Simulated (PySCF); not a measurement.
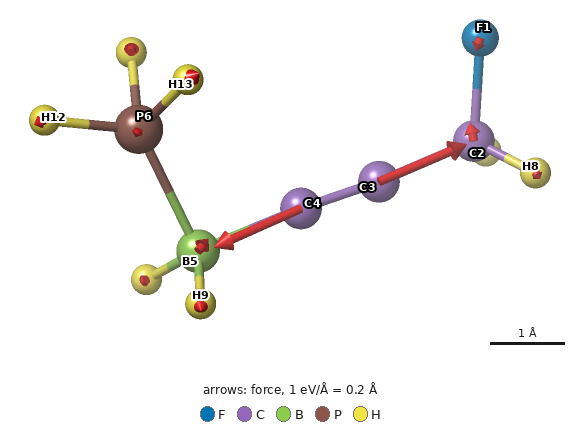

Starting geometry of C₃H₇BFP with the computed forces as red arrows. Style: ball-and-stick. Shown at a tilt.

The start comes from GFN2-xTB. Its atoms were then displaced at random by about 0.01 Å.

The calculation used PBE0-D3(BJ)/def2-SVP geometry optimisation, gas phase (PySCF). 

Q: What follows when this structure is relaxed?

A: It isn't relaxed: the largest force vector, on C atoms, is 6.80 eV/Å. The final displacements have little in common with the starting forces (cosine between the two patterns 0.20). The largest move after the best rigid fit is that of an H atom, 0.21 Å. Largest moves by element: H 0.21 Å, F 0.11 Å, C 0.08 Å, B 0.06 Å, P 0.05 Å. Among the contacts that change: C–C 1.166 → 1.219 Å, H–P 1.367 → 1.415 Å, B–H 1.181 → 1.222 Å, C–F 1.414 → 1.376 Å. Among the angles between lasting bonds that change: B–P–H 125.5° → 117.6°, C–B–P 98.7° → 103.1°, H–P–H 96.9° → 101.1°. After 5 geometry steps the energy has fallen by 8.09 kcal/mol. Cost: 29 s on 1 thread of Arm Neoverse V2, with other jobs on the host.
